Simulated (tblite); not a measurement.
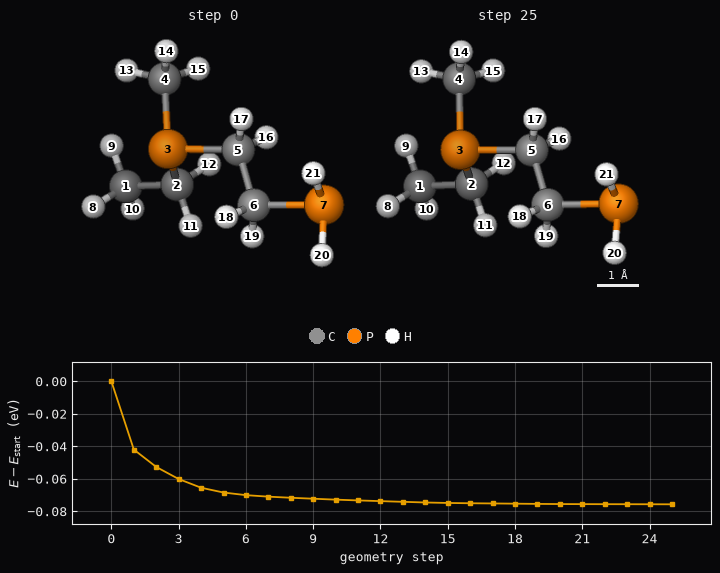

First and last geometry of a relaxation of C₅H₁₄P₂, with the history of the run. A ball-and-stick model, seen from a free direction.

Level of theory: tblite, GFN2-xTB geometry optimisation, gas phase. 

Read the history and describe the run.

Answer. It converged. After 25 geometry steps the energy has fallen by 0.076 eV. The atom that moves furthest after the best rigid fit is H20 (0.066 Å). Largest moves by element: H 0.066 Å, P 0.049 Å, C 0.020 Å. Near-neighbour distances that change, for instance: P3–C4 1.830 → 1.852 Å, P3–C5 1.850 → 1.868 Å, C1–C2 1.506 → 1.523 Å, C4–H14 1.105 → 1.088 Å. Among the angles between lasting bonds that change: H20–P7–H21 95.6° → 92.1°, P3–C4–H13 112.0° → 109.2°, C6–P7–H20 97.5° → 95.1°.

```tsv
step	E − E(0), eV
0	0.0000
1	-0.0420
2	-0.0526
3	-0.0601
4	-0.0654
5	-0.0684
6	-0.0700
7	-0.0709
8	-0.0716
9	-0.0722
10	-0.0728
11	-0.0732
12	-0.0737
13	-0.0741
14	-0.0745
15	-0.0748
16	-0.0750
17	-0.0751
18	-0.0752
19	-0.0754
20	-0.0755
21	-0.0755
22	-0.0756
23	-0.0756
24	-0.0756
25	-0.0756
```
